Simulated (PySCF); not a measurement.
**C5H10O2 (SMILES COC(=O)C(C)C): density, localisation and related maps**

```yaml
atoms:
  - { symbol: C, position_ang: [2.7760, -0.5522, -0.1546] }
  - { symbol: O, position_ang: [1.5187, -0.2593, 0.4454] }
  - { symbol: C, position_ang: [0.5491, 0.1026, -0.4070] }
  - { symbol: O, position_ang: [0.7184, 0.1979, -1.5934] }
  - { symbol: C, position_ang: [-0.7627, 0.3203, 0.3072] }
  - { symbol: C, position_ang: [-1.5638, 1.4211, -0.3662] }
  - { symbol: C, position_ang: [-1.5256, -1.0044, 0.3219] }
  - { symbol: H, position_ang: [2.6846, -1.3885, -0.8493] }
  - { symbol: H, position_ang: [3.1529, 0.3146, -0.6988] }
  - { symbol: H, position_ang: [3.4444, -0.8089, 0.6641] }
  - { symbol: H, position_ang: [-0.5309, 0.5986, 1.3388] }
  - { symbol: H, position_ang: [-2.5199, 1.5560, 0.1438] }
  - { symbol: H, position_ang: [-1.7580, 1.1664, -1.4093] }
  - { symbol: H, position_ang: [-1.0296, 2.3731, -0.3490] }
  - { symbol: H, position_ang: [-1.7542, -1.3231, -0.6977] }
  - { symbol: H, position_ang: [-0.9492, -1.7928, 0.8098] }
  - { symbol: H, position_ang: [-2.4677, -0.8875, 0.8617] }
```

Geometry: PBE0-D3(BJ)/def2-TZVP.

The calculation used PySCF 2.14.0, PBE0/pcSseg-2, SCF density, gas phase, non-relativistic.

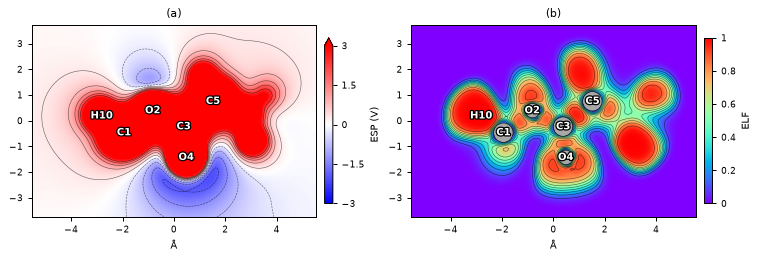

Figure 1. (a) electrostatic potential; (b) ELF on the plane of atoms O2, C3 and O4. Grey discs cover the atomic cores in the ELF map.

### Describe what can be read from this map.

- The plane passes through C, O and H nuclei.
- C–O (1.20 Å): the ELF peaks at about 0.85 between the atoms (a multiple bond).
- C–C (1.51 Å): the ELF peaks at about 0.95 between the atoms (a shared electron pair).
- C–H (1.09 Å): the ELF climbs to about 1 towards the hydrogen, as it does in any bond to H (a covalent bond by its length).
- C–O (1.34 Å): the ELF peaks at about 0.90 between the atoms; a shared but strongly polarised pair.
- The ELF also peaks beside O4 and O2, away from the bonds: lone-pair regions.
- In this plane, outside the dense part of the molecule, the potential is most negative (−2.1 V) near O4.

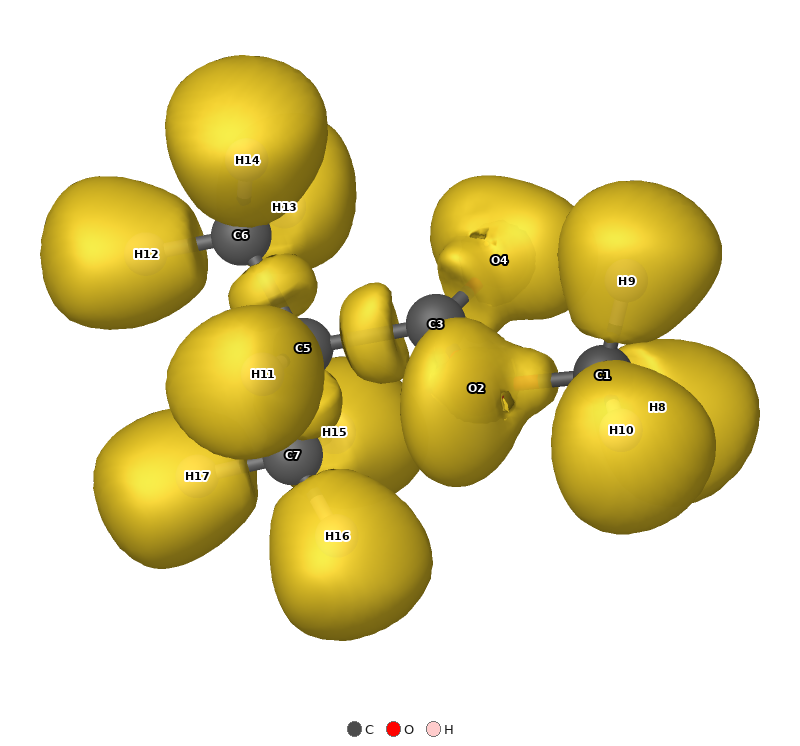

Figure 2. Isosurface of the electron localisation function at 0.75 (yellow), seen at a tilt. Core shells and regions of very low density are left out.

### Where are the electrons localised?

The ELF exceeds this value in three regions between bonded C–C atoms (shared pairs), ten regions around hydrogen nuclei and two regions on O in which the atom's valence shell and bonds are merged.

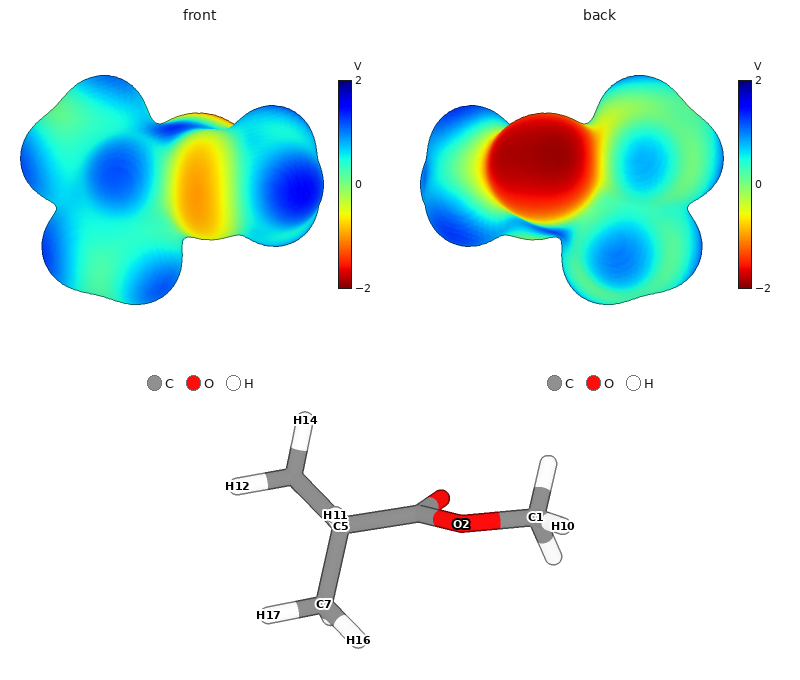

Figure 3. The electrostatic potential painted on the density surface at 0.004 e/bohr³, seen from the front and from behind; the colour scale runs from red (negative) to blue (positive). The bare structure is drawn below in the same view.

### Describe the electrostatic potential map.

The most negative region (about −1.9 V) lies over O4, the most positive (about +1.5 V) over H10. O4 is a likely acceptor of a hydrogen bond.

### How polar is the molecule by this calculation?

Its dipole moment is 1.81 D.

Run time: the PBE0/pcSseg-2 NMR shielding run behind this (17 atoms in its input) needed 30 s (wall time) on 2 threads of AMD EPYC 9R45, with a peak memory of 2.3 GiB. The host was shared with other jobs.
